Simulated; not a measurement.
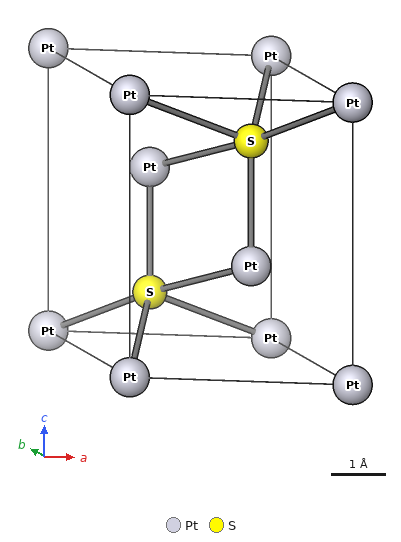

The structure as given in the input (ball-and-stick view of the cell of the calculation, seen slightly off an axis).

Pt$_{3}$S$_{2}$: single-point calculation

The run: single-point calculation of Pt$_{3}$S$_{2}$ (5 atoms in the cell). Method and program: DFT, PBE, paw_fr, spin-orbit coupling.

The structure was built on a prototype by a generator; it need not be a known phase.

### Input
```yaml
crystal:
  lattice:
    - [4.1923290179, 0.0, 0.0]
    - [-2.096164509, 3.6306634305, 0.0]
    - [0.0, 0.0, 5.3848124367]
  atoms:
    - { symbol: Pt, position: [0.0, 0.0, 0.0] }
    - { symbol: Pt, position: [0.3333333333, 0.6666666667, 0.6435561258] }
    - { symbol: Pt, position: [0.6666666667, 0.3333333333, 0.3564438742] }
    - { symbol: S, position: [0.3333333333, 0.6666666667, 0.2005931206] }
    - { symbol: S, position: [0.6666666667, 0.3333333333, 0.7994068794] }
basis:
  ecutwfc: "200 eV"
kpoints:
  mp_grid: { grid: [12, 12, 8] }
hamiltonian:
  xc: pbe
  pseudopotentials: { kind: paw_fr }
scf:
  occupations: { method: gaussian, width: 0.1 }
  initial_density: { chi_scale: 0.1 }
output:
  forces: true
  eigenvalues: true
  stress: true
magnetization:
  noncollinear: true
  spin_orbit: true
```

Run on 1 thread of Intel Xeon (Granite Rapids), 192 GiB of memory available, shared host.

Command:
```bash
dft run input.yaml --threads 1 --pin off --max-ram 2560MiB --backend cpu --events-out ev --progress --plain --runs-dir out
```

### The program's output
```
Warning: basis.ecutwfc = 200 eV is below the records' recommended 420 eV, and the density's cutoff is lower with it unless basis.ecutrho_ratio is high enough to keep the records' density cutoff: compare with a run at a higher cutoff
Engine: dft, x86_64-unknown-linux-gnu
Pseudopotentials: kind: paw_fr
Pseudopotential: Pt, paw_fr, valence charge 18, recommended cutoff 420 eV (normal), Pt.paw#standard-fr
Pseudopotential: S, paw_fr, valence charge 6, recommended cutoff 420 eV (normal), S.paw#standard-fr
Functional definition: PBE
  parameter kappa = 0.804
  parameter beta = 0.06672455060314922
  exchange = pbe_x(kappa = kappa, mu = beta*pi^2/3)
  correlation = pbe_c(beta = beta)
non-collinear run that drives no moment, with spin-orbit: no starting moment large enough to seed its density (crystal.atoms[].spin), no starting occupations that ask for one, no magnetisation constraint and no magnetic field, so the semilocal B_xc is pinned to zero
Crystal: 5 atoms, lattice volume = 81.962 Å³
Basis set: ecut = 200 eV, 529 PW (Γ), exchange–correlation on 40×40×50 points (8 copies of the dense FFT grid, shifted against one another)
Bands: 80, of which v1, the nominal top of the filled ones, is band 66 counted from 1 (65 counted from 0)
Symmetry: 12 space group operations + 12 with time reversal
Magnetic group: BNS 164.86 (UNI 1316), of the structure as read, at distance tolerance 4.3e-5 Å
k-points: 131 of 1152
Projection manifold: j_resolved (fully-relativistic pseudo-atomic orbitals)
Non-local potential: Pt, projectors of the file, l = 0: 3, l = 1: 4, l = 2: 4, l = 3: 2
Non-local potential: S, projectors of the file, l = 0: 2, l = 1: 4, l = 2: 4
PAW form: soft (Blöchl's): semilocal exchange-correlation on the pseudo side does not see the compensation charge
PAW one-centre angular grid: Pt, 590 points (default); XC on 64 Gauss nodes
PAW one-centre angular grid: S, 110 points (default); XC on 64 Gauss nodes
Initial density: superposition of atomic densities (chi_scale 0.1, normalization cell, long waves kept (reshape's long-wave potential 0.01 eV rms))
Initial wavefunctions: pseudopotential atomic-orbital guess
Functional: x = pbe(κ = 0.804, μ = 0.2195149727645171), c = pbe(β = 0.06672455060314922)
SCF iter   1: F=—  HF=-39447.677443 eV  |F-HF|=—  |Δ(HF+E_count)|=         —  Δρ=1.39e-1  dr2=1.34e1  dr2_m=0.00e0 (ungated)  ethr=3.10e-3  |M|=0.00e0 ∫|m|=0.00e0 μB  |m|>n=0.0e0 m-floor=0.0e0 τ_xc=0.0e0  β_m=0.30  ⟨swp⟩=6.6  Hψ=22308  notcnv=0  defer=88
preconditioner: auto → Kerker (q_TF=auto, 2.632 Å⁻¹)  [metal: Δε(μ)=0.005 eV  Ē_g=7.989 eV  σ=0.100 eV  W_gap=0.03  n_scr=22 (ndim 8)  ℏωp=26.6 eV  f_vac=0.010  D(μ)=4.17/eV (n_scr^D=40)]
spin=Noncollinear: Kerker preconditioning applied to the charge; magnetization (m_x, m_y, m_z) channels mix plain (no charge-response kernel on spin).
SCF iter   2: F=—  HF=-39444.861167 eV  |F-HF|=—  |Δ(HF+E_count)|=    2.82e0  Δρ=8.68e-2  dr2=4.33e0  dr2_m=0.00e0 (ungated)  ethr=3.10e-3  |M|=0.00e0 ∫|m|=0.00e0 μB  |m|>n=0.0e0 m-floor=0.0e0 τ_xc=0.0e0  β_m=0.50  ⟨swp⟩=2.8  Hψ=10213  notcnv=0  defer=742
SCF iter   3: F=—  HF=-39443.314512 eV  |F-HF|=—  |Δ(HF+E_count)|=    1.55e0  Δρ=1.97e-2  dr2=1.94e-1  dr2_m=0.00e0 (ungated)  ethr=3.10e-3  |M|=0.00e0 ∫|m|=0.00e0 μB  |m|>n=0.0e0 m-floor=0.0e0 τ_xc=0.0e0  β_m=0.72  ⟨swp⟩=2.0  Hψ=9748  notcnv=0  defer=742
SCF iter   4: F=—  HF=-39443.276255 eV  |F-HF|=—  |Δ(HF+E_count)|=   3.83e-2  Δρ=2.77e-3  dr2=6.75e-3  dr2_m=0.00e0 (ungated)  ethr=2.94e-4  |M|=0.00e0 ∫|m|=0.00e0 μB  |m|>n=0.0e0 m-floor=0.0e0 τ_xc=0.0e0  β_m=0.76  ⟨swp⟩=2.0  Hψ=10858  notcnv=0  defer=798
SCF iter   5: F=—  HF=-39443.275785 eV  |F-HF|=—  |Δ(HF+E_count)|=   4.71e-4  Δρ=1.42e-3  dr2=3.79e-3  dr2_m=0.00e0 (ungated)  ethr=1.02e-5  |M|=0.00e0 ∫|m|=0.00e0 μB  |m|>n=0.0e0 m-floor=0.0e0 τ_xc=0.0e0  β_m=0.69  ⟨swp⟩=2.1  Hψ=6682  notcnv=0  defer=798
SCF iter   6: F=—  HF=-39443.275474 eV  |F-HF|=—  |Δ(HF+E_count)|=   3.10e-4  Δρ=3.93e-4  dr2=2.90e-4  dr2_m=0.00e0 (ungated)  ethr=5.74e-6  |M|=0.00e0 ∫|m|=0.00e0 μB  |m|>n=0.0e0 m-floor=0.0e0 τ_xc=0.0e0  β_m=0.85  ⟨swp⟩=1.0  Hψ=4848  notcnv=0  defer=798
SCF iter   7: F=—  HF=-39443.275466 eV  |F-HF|=—  |Δ(HF+E_count)|=   8.03e-6  Δρ=1.29e-4  dr2=4.00e-5  dr2_m=0.00e0 (ungated)  ethr=4.40e-7  |M|=0.00e0 ∫|m|=0.00e0 μB  |m|>n=0.0e0 m-floor=0.0e0 τ_xc=0.0e0  β_m=0.92  ⟨swp⟩=2.4  Hψ=7039  notcnv=0  defer=798
SCF iter   8: F=—  HF=-39443.275467 eV  |F-HF|=—  |Δ(HF+E_count)|=   3.21e-7  Δρ=3.79e-5  dr2=3.16e-6  dr2_m=0.00e0 (ungated)  ethr=6.07e-8  |M|=0.00e0 ∫|m|=0.00e0 μB  |m|>n=0.0e0 m-floor=0.0e0 τ_xc=0.0e0  β_m=0.96  ⟨swp⟩=2.0  Hψ=7143  notcnv=0  defer=798
SCF iter   9: F=—  HF=-39443.275467 eV  |F-HF|=—  |Δ(HF+E_count)|=   5.33e-7  Δρ=1.22e-5  dr2=1.73e-7  dr2_m=0.00e0 (ungated)  ethr=4.78e-9  |M|=0.00e0 ∫|m|=0.00e0 μB  |m|>n=0.0e0 m-floor=0.0e0 τ_xc=0.0e0  β_m=0.98  ⟨swp⟩=2.0  Hψ=7260  notcnv=0  defer=798
SCF iter  10: F=-39443.275467 eV  HF=-39443.275467 eV  |F-HF|=8.78e-9  |Δ(HF+E_count)|=   1.08e-7  Δρ=3.00e-6  dr2=7.06e-9  dr2_m=0.00e0 (ungated)  ethr=1.52e-10  |M|=0.00e0 ∫|m|=0.00e0 μB  |m|>n=0.0e0 m-floor=0.0e0 τ_xc=0.0e0  ⟨swp⟩=9.1  Hψ=17257  notcnv=0
SCF 1 converged in 10 iterations: F = -39443.275467 eV  dr2 = 7.06e-9
  greatest PAW one-centre occupation: 1.020 electrons in one spin orbital (limit 2), on the Pt atom at site 2 (counted from 0), in its partial waves of l = 1
```

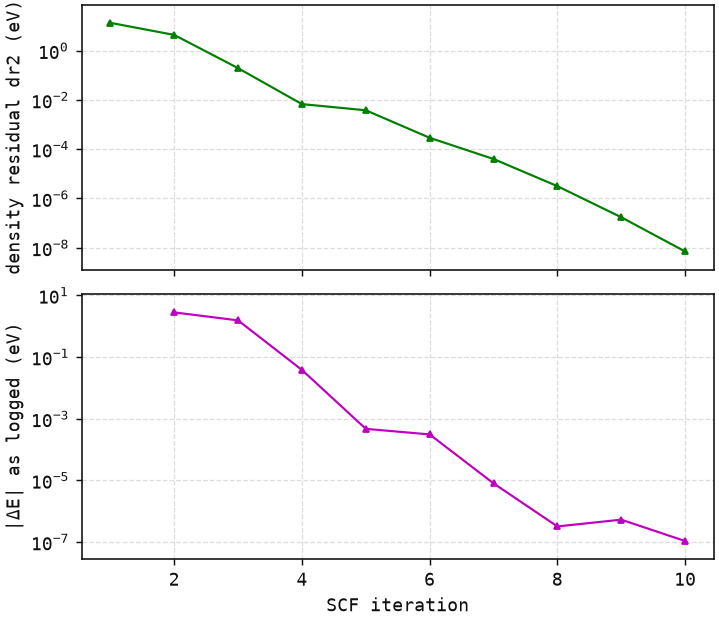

Convergence of the self-consistent field: density residual dr2 and size of the energy change against the SCF iteration. The residual falls at every step.

```
SCF converged after 10 iterations
Magnetization: |M| = 0.0000 μB,  M = (+0.0000, +0.0000, +0.0000) μB
Absolute magnetization: 0.0000 μB (∫|m|)
  site 0: m = (+0.0000, +0.0000, +0.0000) μB, |m| = 0.0000 μB  (R = 1.09 Å)
  site 1: m = (+0.0000, +0.0000, +0.0000) μB, |m| = 0.0000 μB  (R = 0.98 Å)
  site 2: m = (+0.0000, +0.0000, +0.0000) μB, |m| = 0.0000 μB  (R = 0.98 Å)
  site 3: m = (+0.0000, +0.0000, +0.0000) μB, |m| = 0.0000 μB  (R = 0.98 Å)
  site 4: m = (+0.0000, +0.0000, +0.0000) μB, |m| = 0.0000 μB  (R = 0.98 Å)
Free energy (F): -39443.275467 eV
Harris-Foulkes:  -39443.275467 eV  (|F-HF|=8.78e-9)
Internal energy: -39443.256828 eV  (E = F + TS)
E sigma→0 (E₀):  -39443.266148 eV
Entropy (-TS):   -0.018639 eV (-3.728 meV/atom)
Fermi energy:    16.634450 eV
--- Per-component energies (eV) ---
  E_band       = -701.034038
  E_kinetic    = 2195.073803
  E_local      = -5958.329474  (includes V_loc(G=0)·N_el)
  E_nonlocal   = 521.165181
  E_hartree    = 2225.892325
  E_xc         = -993.628934
  E_vxc        = -1102.572355  (∫ρ·V_xc dr)
  E_paw        = -29596.293784  (= ΣΔE_a)
  E_vpaw       = -808.152455  (= ΣTr[D̂ρ^β])
  E_aug_tail   = -0.004750  (compensation charges beyond the density's cutoff)
  E_ewald      = -7837.131195
  E_smearing   = -0.018639  (= −TS)
  E_closure    = 0.000000  (closes the sum)
  Σ components = -39443.275467   (vs F -39443.275467, Δ=0.00e0)
--- Forces (eV/Å), atoms counted from 1 ---
  atom   1  Pt     0.00000000    -0.00000000     0.00000000
  atom   2  Pt     0.00000000     0.00000000    -0.55038431
  atom   3  Pt    -0.00000000    -0.00000000     0.55038431
  atom   4  S     -0.00000000     0.00000000     0.30246116
  atom   5  S      0.00000000    -0.00000000    -0.30246116
  max |Σ_I F_I| component: 5.55e-17 eV/Å
--- Stress (GPa, compression-positive) ---
       10.460170      -0.000000       0.000000
       -0.000000      10.460170       0.000000
       -0.000000       0.000000       7.553291
  P = ⅓ Tr σ = 9.4912 GPa (94.912 kbar)
--- Band table (eV; the first three rows and the last of 131) ---
  k-point 0: bands = ["-84.3608", "-84.3608", "-84.3380", "-84.3380", "-84.1466", "-84.1466", "-48.8623", "-48.8623", "-48.7474", "-48.7474", "-48.6000", "-48.6000", "-33.7123", "-33.7123", "-33.5606", "-33.5606", "-33.5289", "-33.5289", "-33.4119", "-33.4119", "-33.3633", "-33.3633", "-33.2466", "-33.2466", "0.9506", "0.9506", "2.7165", "2.7165", "9.2362", "9.2362", "9.6651", "9.6651", "9.8900", "9.8900", "10.3915", "10.3915", "10.5827", "10.5827", "11.2804", "11.2804", "11.2907", "11.2907", "11.8427", "11.8427", "13.0671", "13.0671", "14.0992", "14.0992", "14.1332", "14.1332", "14.4622", "14.4622", "14.5125", "14.5125", "14.7771", "14.7771", "14.9634", "14.9634", "15.0122", "15.0122", "15.5310", "15.5310", "15.9002", "15.9002", "16.4435", "16.4435", "16.6644", "16.6644", "17.5321", "17.5321", "18.2285", "18.2285", "18.2521", "18.2521", "21.6798", "21.6798", "22.1119", "22.1119", "22.9944", "22.9944"]
  k-point 1: bands = ["-84.3532", "-84.3532", "-84.3247", "-84.3247", "-84.1341", "-84.1341", "-48.8383", "-48.8383", "-48.7129", "-48.7129", "-48.5638", "-48.5638", "-33.6759", "-33.6759", "-33.5248", "-33.5248", "-33.5067", "-33.5067", "-33.4011", "-33.4011", "-33.3575", "-33.3575", "-33.1939", "-33.1939", "1.0061", "1.0061", "2.6785", "2.6785", "9.1081", "9.1081", "9.5689", "9.5689", "9.7854", "9.7854", "10.4795", "10.4795", "10.6720", "10.6720", "11.3832", "11.3832", "11.4276", "11.4276", "11.8686", "11.8686", "13.0240", "13.0240", "13.8748", "13.8748", "14.0981", "14.0981", "14.4480", "14.4480", "14.6165", "14.6165", "14.8753", "14.8753", "15.0268", "15.0268", "15.3036", "15.3036", "15.4602", "15.4602", "16.4446", "16.4446", "16.4857", "16.4857", "16.7412", "16.7412", "17.6070", "17.6070", "18.2378", "18.2378", "18.3857", "18.3857", "21.5677", "21.5677", "21.9156", "21.9156", "22.7145", "22.7145"]
  k-point 2: bands = ["-84.3620", "-84.3620", "-84.3342", "-84.3342", "-84.1431", "-84.1431", "-48.8194", "-48.8194", "-48.7871", "-48.7871", "-48.5877", "-48.5877", "-33.6422", "-33.6422", "-33.6050", "-33.6050", "-33.4810", "-33.4810", "-33.4456", "-33.4456", "-33.3889", "-33.3889", "-33.2344", "-33.2344", "1.1550", "1.1550", "2.5315", "2.5315", "8.8495", "8.8495", "9.4056", "9.4056", "9.6045", "9.6045", "10.6350", "10.6350", "10.8120", "10.8120", "11.5200", "11.5200", "11.6462", "11.6462", "11.7676", "11.7676", "12.6170", "12.6170", "13.5607", "13.5607", "13.6026", "13.6026", "14.1837", "14.1837", "14.3364", "14.3364", "14.9335", "14.9335", "15.2736", "15.2736", "15.6341", "15.6341", "16.0553", "16.0553", "16.4474", "16.4474", "16.8664", "16.8664", "17.3202", "17.3202", "17.8160", "17.8160", "18.2596", "18.2596", "18.6861", "18.6861", "20.9143", "20.9143", "21.9094", "21.9094", "22.0695", "22.0695"]
  k-point 130: bands = ["-84.3401", "-84.3401", "-84.3400", "-84.3400", "-84.1349", "-84.1349", "-48.7962", "-48.7962", "-48.7952", "-48.7952", "-48.5936", "-48.5936", "-33.6160", "-33.6160", "-33.5921", "-33.5921", "-33.4895", "-33.4895", "-33.4530", "-33.4530", "-33.4401", "-33.4401", "-33.1916", "-33.1916", "2.3546", "2.3546", "2.3697", "2.3697", "8.7601", "8.7601", "8.8036", "8.8036", "9.0253", "9.0253", "10.7178", "10.7178", "10.7522", "10.7522", "11.9530", "11.9530", "12.0621", "12.0621", "12.2174", "12.2174", "12.3326", "12.3326", "12.7964", "12.7964", "13.4640", "13.4640", "13.6991", "13.6991", "13.9773", "13.9773", "14.2221", "14.2221", "14.3302", "14.3302", "14.6550", "14.6550", "16.1586", "16.1586", "16.3571", "16.3571", "16.6375", "16.6375", "17.4572", "17.4572", "17.5887", "17.5887", "20.7103", "20.7103", "20.7995", "20.7995", "20.8033", "20.8033", "22.1246", "22.1246", "22.9150", "22.9150"]
```

### Results in brief

- outcome: converged
- space group (tolerance 0.01 Å): P-3m1 (164)
- electrons treated: 66
- free energy: −39443.2755 eV
- Fermi energy: 16.634 eV
- gap on the k-point mesh: none (metallic)
- net moment of the cell: 0.00 μB
- integrated absolute moment: 0.00 μB
- pressure: 9.49 GPa
- largest force (length of the vector): 0.550 eV/Å
- wall time: 28 s
- peak memory: 0.76 GiB

### Remarks

Settings chosen away from the usual ones: scf.initial_density.chi_scale set to 0.1; basis.ecutwfc set to 200 eV (from 420); hamiltonian.pseudopotentials set to {"kind": "paw_fr"}; magnetization set to {"noncollinear": true, "spin_orbit": true}. These settings are looser than, or depart from, a standard set-up, so the numbers are not reference values for this system. Warnings of the run: the cutoff is below the recommended one.
